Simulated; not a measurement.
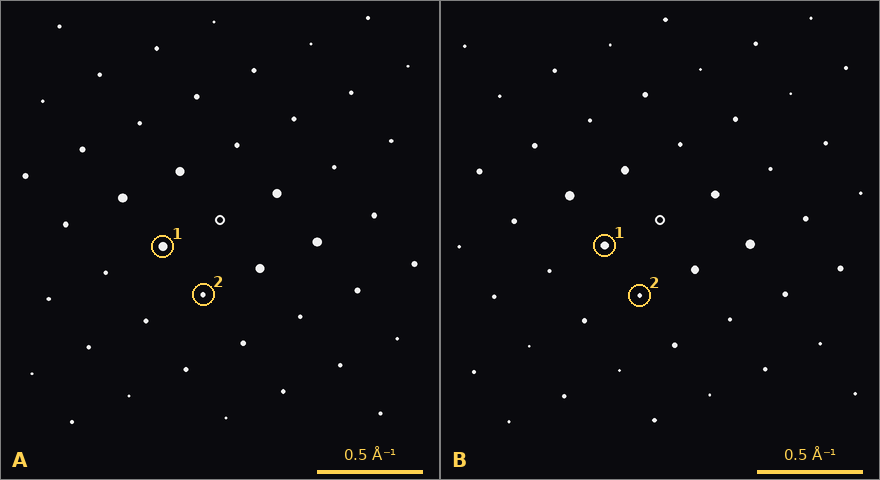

Kinematic electron diffraction patterns (200 kV, B = 0.5 Å², same scale) along [111] of the run's own cell, for the start and the end of one relaxation of SrV2Sb2 with the program, DFT, PAW plane waves, pbe, spin-orbit. k mesh 6×6×4. The start is a generated model structure, and the relaxation ends in the nearest stationary point of its symmetry, not necessarily the ground state. Spot 1 is -1 0 1 and spot 2 is -1 -1 2 in both.

Start structure:

```yaml
crystal:
  lattice:
    - [2.23902, 3.87810, 0.00000]
    - [-2.23902, 3.87810, 0.00000]
    - [0.00000, 0.00000, 7.43837]
  atoms:
    - { symbol: Sr, position: [0.00000, 0.00000, 0.00000] }
    - { symbol: V, position: [0.33330, 0.33340, 0.63080] }
    - { symbol: V, position: [0.66670, 0.66660, 0.36920] }
    - { symbol: Sb, position: [0.33330, 0.33340, 0.25080] }
    - { symbol: Sb, position: [0.66670, 0.66660, 0.74920] }
```

Which pattern belongs to the start structure, and which to the relaxed one?

Answer. B is the start: its cell gives d(1) = 3.439 Å, d(2) = 2.684 Å and an angle of 50.2°. A is the relaxed structure, with d(1) = 3.331 Å (-3.1 %), d(2) = 2.732 Å (+1.8 %) and 52.4°.

What did the relaxation do to the structure and the energy?

Answer. The volume changed by -2.1 % to 25.29 Å³ an atom; with the mean shift removed, the atoms moved by up to 0.35 Å relative to the cell; the space group stayed P-3m1 (No. 164); the free energy fell by 180 meV an atom. Relaxed cell: a = 4.202 Å, b = 4.202 Å, c = 8.270 Å, α = 90.00°, β = 90.00°, γ = 60.00°.

Timing: the run behind this (5 atoms in its input) took 6.4 min (wall time) on 2 threads of Arm Neoverse V1, with a peak memory of 1 GiB. The command was `dft run input.yaml --threads 2 --pin off --max-ram 2560MiB --backend cpu --events-out ev --progress --plain --runs-dir out`. The host was shared, and the program was a development build.
